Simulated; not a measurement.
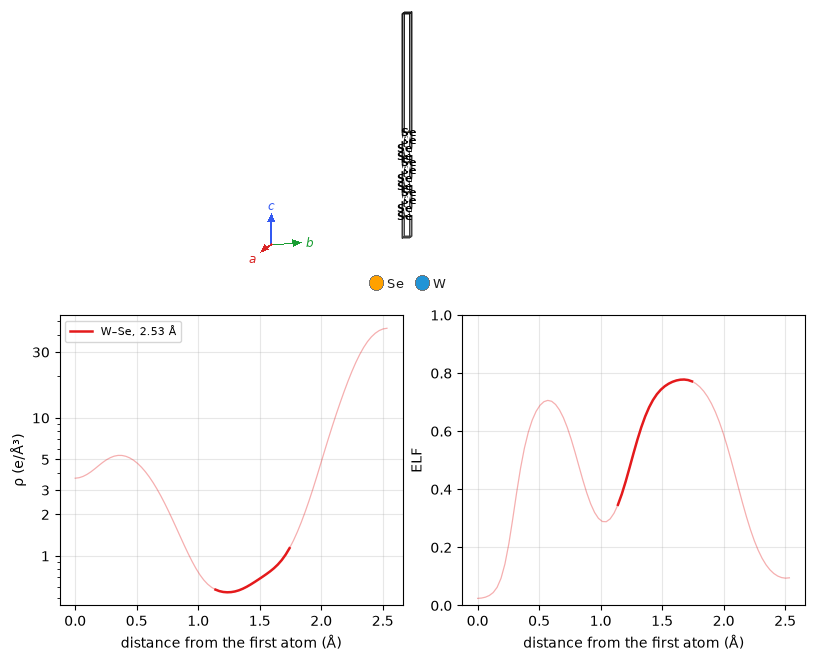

Figure. WSe₂. Valence charge density (pseudo) and ELF along straight lines between neighbouring atoms. Thin, pale parts lie inside the atomic spheres. The structure is drawn too.

Method: DFT LDA, spin-orbit coupling, plane waves, PAW.

In a PAW calculation such maps are meaningful between the atoms, not at the nuclei.

Question: What can be read from the curves?

Answer: W–Se (2.53 Å): the density is about 0.55 e/Å³ at the midpoint; the ELF is about 0.50 at the midpoint.

The LDA single point with spin-orbit coupling behind this took 6.1 min on 8 threads of Intel Xeon Platinum 8259CL (Skylake/Cascade Lake). Shared host; development build.
